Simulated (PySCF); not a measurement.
**Run report: SnSe (charge +1), single-point calculation**

System: SnSe, charge +1, multiplicity 2.
Method: RPA (PBE)/def2-TZVP, UKS, core potentials def2-svp (PySCF 2.14.0).

The geometry is that of the parent species in another charge or spin state. The geometry comes from this level: PBE0-D4/def2-TZVP.

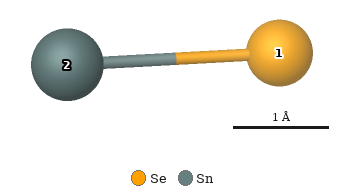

The structure as given in the input (ball-and-stick view, seen at a tilt; atoms are numbered from 1 in the order of the input). Sticks mark near contacts. Bond lengths as drawn: Se–Sn 2.33 Å.

**Input file (run.py)**
```python
from pyscf import gto, dft
from pyscf.gw.urpa import URPA

mol = gto.M(
    atom='''
Se     0.000000     0.000000     0.012340
Sn     0.000000     0.000000     4.406482
''',
    verbose=3,
    unit='bohr',
    charge=1,
    basis='def2-tzvp',
    ecp={'Sn': 'def2-svp'},
    max_memory=1860,
    spin=1,
)

calc0 = dft.UKS(mol)
calc0.xc = 'pbe'
calc0.grids.level = 5
calc0.conv_tol = 1e-10
calc0.kernel()
if not calc0.converged:
    calc0 = calc0.newton().run(calc0.mo_coeff, calc0.mo_occ)

rpa = URPA(calc0, frozen=13)
rpa.kernel()
e_exx = calc0.to_hf().energy_tot(calc0.make_rdm1())
e_final = e_exx + rpa.e_corr
print('Final energy', e_final)
```

Hardware: 1 thread of Intel Xeon (Sapphire Rapids), 32 GiB of memory available, shared host.

Launched with:
```bash
OMP_NUM_THREADS=1 python run.py
```

**Log**
```
WARN: HOMO -0.671124693208104 >= LUMO -0.671124693208104

WARN: HOMO -0.357034624704456 >= LUMO -0.357034624704303

WARN: HOMO -0.442532589307786 >= LUMO -0.441713411306993

converged SCF energy = -2615.21942691852  <S^2> = 0.75382911  2S+1 = 2.0038255

WARN: Even tempered Gaussians are generated as DF auxbasis for  Sn

E(URPA) = -2615.61191760923  E_corr = -0.742307270663905  E_hf = -2614.86961033856
Final energy -2613.6741345577007
```

**Key numbers**

```csv
quantity,value
outcome,converged
total energy,−2613.674135 hartree
SCF energy,−2615.219427 hartree
correlation energy,−0.742307 hartree
basis functions,98
⟨S²⟩,0.754
wall time,18 s
peak memory,0.48 GiB
```

**Notes**

Further notes kept with the run: dipole of an ion depends on the origin.
